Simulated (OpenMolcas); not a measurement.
C₂H₇NSi: single-point calculation (part 1 of 2)

- system: C₂H₇NSi, SMILES C=C[SiH2]N
- method: MC-PDFT (tPBE)/cc-pVDZ (OpenMolcas 26.06)

A bond length was changed on purpose from its optimised value.

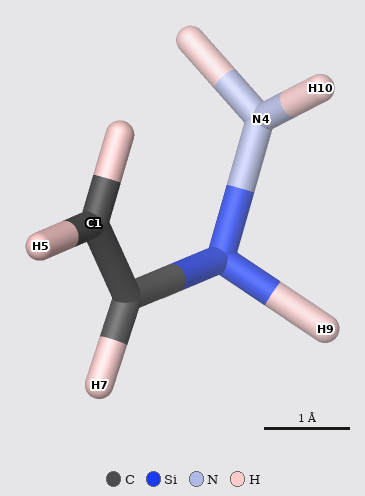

**Figure 1.** The structure as given in the input (stick view, seen at a tilt; atoms are numbered from 1 in the order of the input). Bond lengths as drawn: C–C 1.33 Å, C–H 1.09 Å, C–Si 1.86 Å, H–N 1.01 to 1.31 Å, H–Si 1.49 Å and N–Si 1.72 Å.

Input:
```
&GATEWAY
  BASLIB=$CurrDir
  COORD
  11
  angstrom
  C       -0.389062       1.426529      -0.970473
  C        0.376338       1.298129       0.109627
  Si       0.883538      -0.354971       0.807127
  N        0.289938      -1.714171      -0.054073
  H       -0.680062       2.394129      -1.370173
  H       -0.759762       0.555129      -1.504573
  H        0.720038       2.206229       0.606127
  H        0.386538      -0.447071       2.207127
  H        2.370238      -0.427171       0.810527
  H        0.691938      -1.996471      -0.931773
  H       -0.953800      -2.102100       0.056300
  BASIS=cc-pVDZ
  GROUP=NoSym

&SEWARD

&RASSCF
  FILEORB=$CurrDir/step2.RasOrb
  SPIN=1
  NACTEL=2 0 0
  INACTIVE=19
  RAS2=2
  ORBLISTING=Nothing
  ORBAPPEAR=Compact

&MCPDFT
  KSDFT=T:PBE
```

Run on 1 thread of AMD EPYC (Zen 3), 192 GiB of memory available, shared host.

Launched with:
```bash
export MOLCAS_MEM=1860
pymolcas step7.input > step7.log
```

The program's output:
```
--- Start Module: gateway ---

                                              &GATEWAY

                       available to each process: 1.9 GB of memory, 1 thread

 Basis Set     1 Label: C.CC-PVDZ
 Basis set is read from library:.
 basistype.tbl is not found

 Basis Set     2 Label: SI.CC-PVDZ
 Basis set is read from library:.
 basistype.tbl is not found

 Basis Set     3 Label: N.CC-PVDZ
 Basis set is read from library:.
 basistype.tbl is not found

 Basis Set     4 Label: H.CC-PVDZ
 Basis set is read from library:.
 basistype.tbl is not found

++    Symmetry information:
      ---------------------

                    Character Table for C1

                             E
                    a        1  x, y, xy, Rz, z, xz, Ry, yz, Rx, I
--

++    Basis set information:
      ----------------------

      Basis set label: C.CC-PVDZ.........

      Electronic valence basis set:
      ------------------
      Associated Effective Charge   6.000000 au
      Associated Actual Charge      6.000000 au
      Nuclear Model: Point charge

      Shell  nPrim  nBasis  Cartesian Spherical Contaminant
         s       9       3        X
         p       4       2        X
         d       1       1                 X

      Basis set label: SI.CC-PVDZ.........

      Electronic valence basis set:
      ------------------
      Associated Effective Charge  14.000000 au
      Associated Actual Charge     14.000000 au
      Nuclear Model: Point charge

      Shell  nPrim  nBasis  Cartesian Spherical Contaminant
         s      12       4        X
         p       8       3        X
         d       1       1                 X

      Basis set label: N.CC-PVDZ.........

      Electronic valence basis set:
      ------------------
      Associated Effective Charge   7.000000 au
      Associated Actual Charge      7.000000 au
      Nuclear Model: Point charge

      Shell  nPrim  nBasis  Cartesian Spherical Contaminant
         s       9       3        X
         p       4       2        X
         d       1       1                 X

      Basis set label: H.CC-PVDZ.........

      Electronic valence basis set:
      ------------------
      Associated Effective Charge   1.000000 au
      Associated Actual Charge      1.000000 au
      Nuclear Model: Point charge

      Shell  nPrim  nBasis  Cartesian Spherical Contaminant
         s       4       2        X
         p       1       1        X
--

++    Molecular structure info:
      -------------------------

                    ************************************************
                    **** Cartesian Coordinates / bohr, angstrom ****
                    ************************************************

     Center  Label                x              y              z                     x              y              z
        1      C1              -0.735221       2.695749      -1.833928             -0.389062       1.426529      -0.970473
        2      C2               0.711176       2.453108       0.207165              0.376338       1.298129       0.109627
        3      SI3              1.669645      -0.670798       1.525249              0.883538      -0.354971       0.807127
        4      N4               0.547903      -3.239314      -0.102183              0.289938      -1.714171      -0.054073
        5      H5              -1.285131       4.524248      -2.589252             -0.680062       2.394129      -1.370173
        6      H6              -1.435742       1.049042      -2.843231             -0.759762       0.555129      -1.504573
        7      H7               1.360675       4.169169       1.145414              0.720038       2.206229       0.606127
        8      H8               0.730451      -0.844842       4.170866              0.386538      -0.447071       2.207127
        9      H9               4.479101      -0.807236       1.531674              2.370238      -0.427171       0.810527
       10      H10              1.307573      -3.772783      -1.760796              0.691938      -1.996471      -0.931773
       11      H11             -1.802421      -3.972393       0.106392             -0.953800      -2.102100       0.056300

                    ***************************************
                    *    InterNuclear Distances / bohr    *
                    ***************************************

               1 C1            2 C2            3 SI3           4 N4            5 H5            6 H6
    1 C1       0.000000
    2 C2       2.513364        0.000000
    3 SI3      5.329267        3.523464        0.000000
    4 N4       6.314295        5.703159        3.241005        0.000000
    5 H5       2.053369        4.011833        7.255916        8.355742        0.000000
    6 H6       2.054524        3.985671        5.628934        5.462434        3.487728        0.000000
    7 H7       3.929405        2.060831        4.864670        7.556633        4.590653        5.784845
    8 H8       7.123309        5.156333        2.812768        4.901608        8.865037        7.581341
    9 H9       7.126523        5.155718        2.812774        4.902938        8.867532        7.587551
   10 H10      6.783824        6.556698        4.533376        1.900706        8.732078        5.652207
   11 H11      7.026228        6.900391        4.996892        2.470816        8.928998        5.835198

               7 H7            8 H8            9 H9           10 H10          11 H11
    7 H7       0.000000
    8 H8       5.889893        0.000000
    9 H9       5.885438        4.584661        0.000000
   10 H10      8.457155        6.640069        5.449166        0.000000
   11 H11      8.796009        5.719875        7.176849        3.632946        0.000000

                    *******************************************
                    *    InterNuclear Distances / angstrom    *
                    *******************************************

               1 C1            2 C2            3 SI3           4 N4            5 H5            6 H6
    1 C1       0.000000
    2 C2       1.330015        0.000000
    3 SI3      2.820127        1.864537        0.000000
    4 N4       3.341381        3.017982        1.715066        0.000000
    5 H5       1.086596        2.122971        3.839665        4.421668        0.000000
    6 H6       1.087207        2.109126        2.978703        2.890596        1.845626        0.000000
    7 H7       2.079351        1.090545        2.574272        3.998798        2.429269        3.061208
    8 H8       3.769493        2.728614        1.488453        2.593819        4.691176        4.011873
    9 H9       3.771194        2.728288        1.488456        2.594523        4.692496        4.015159
   10 H10      3.589845        3.469655        2.398959        1.005810        4.620817        2.991019
   11 H11      3.718120        3.651530        2.644241        1.307500        4.725022        3.087854

               7 H7            8 H8            9 H9           10 H10          11 H11
    7 H7       0.000000
    8 H8       3.116797        0.000000
    9 H9       3.114440        2.426098        0.000000
   10 H10      4.475334        3.513773        2.883575        0.000000
   11 H11      4.654647        3.026827        3.797825        1.922472        0.000000

                    **************************************
                    *    Valence Bond Angles / degree    *
                    **************************************
                          Atom centers                 Phi
                      2 C2       1 C1       5 H5       122.60
                      2 C2       1 C1       6 H6       121.18
                      5 H5       1 C1       6 H6       116.21
                      1 C1       2 C2       7 H7       118.08
                      8 H8       3 SI3      9 H9       109.17
                     10 H10      4 N4      11 H11      111.75

           ***************************************************************
           *              Valence Dihedral Angles / degree               *
           ***************************************************************
                    Atom centers                       Phi1     Phi2     Theta
           5 H5       1 C1       2 C2       7 H7        122.60   118.08    -0.00
           6 H6       1 C1       2 C2       7 H7        121.18   118.08  -180.00
--

            Nuclear Potential Energy            158.00659484 au

--- Stop Module: gateway /rc=_RC_ALL_IS_WELL_ ---

--- Start Module: seward ---

                                              &SEWARD

                       available to each process: 1.9 GB of memory, 1 thread

               SEWARD will generate:
                  Multipole Moment integrals up to order  2
                  Kinetic Energy integrals
                  Nuclear Attraction integrals (point charge)
                  One-Electron Hamiltonian integrals
                  Velocity integrals
                  Orbital angular momentum around (  0.7870  -0.0273   0.2941 )
                  Velocity quadrupole around (  0.7870  -0.0273   0.2941 )
                  Two-Electron Repulsion integrals

                   Integrals are discarded if absolute value <: 1.00E-14
                   Integral cutoff threshold is set to       <: 1.00E-16

            Nuclear Potential Energy            158.00659484 au

      Basis set specifications :
      Symmetry species         a
      Basis functions           95

--- Stop Module: seward /rc=_RC_ALL_IS_WELL_ ---
--- Module seward spent 4 seconds ---

--- Start Module: rasscf ---

                                              &RASSCF

                       available to each process: 1.9 GB of memory, 1 thread

      Header of the ONEINT file:
      --------------------------

      OrdInt status: non-squared

      Cartesian coordinates in angstrom:
      -----------------------------------------------------
      No.  Label        X            Y            Z
      -----------------------------------------------------
       1   C1        -0.38906200   1.42652900  -0.97047300
       2   C2         0.37633800   1.29812900   0.10962700
       3   SI3        0.88353800  -0.35497100   0.80712700
       4   N4         0.28993800  -1.71417100  -0.05407300
       5   H5        -0.68006200   2.39412900  -1.37017300
       6   H6        -0.75976200   0.55512900  -1.50457300
       7   H7         0.72003800   2.20622900   0.60612700
       8   H8         0.38653800  -0.44707100   2.20712700
       9   H9         2.37023800  -0.42717100   0.81052700
      10   H10        0.69193800  -1.99647100  -0.93177300
      11   H11       -0.95380000  -2.10210000   0.05630000
      -----------------------------------------------------
      Nuclear repulsion energy =  158.00659484

++    Wave function specifications:
      -----------------------------

      Number of closed shell electrons          38
      Number of electrons in active shells       2
      Max number of holes in RAS1 space          0
      Max nr of electrons in RAS3 space          0
      Number of inactive orbitals               19
      Number of active orbitals                  2
      Number of secondary orbitals              74
      Spin quantum number                      0.0
      State symmetry                             1
--

++    Orbital specifications:
      -----------------------
```

The OpenMolcas run behind this (11 atoms in its input) needed 14 s of wall time on one thread of AMD EPYC 7R43 (Zen 3). The machine was shared with other jobs.
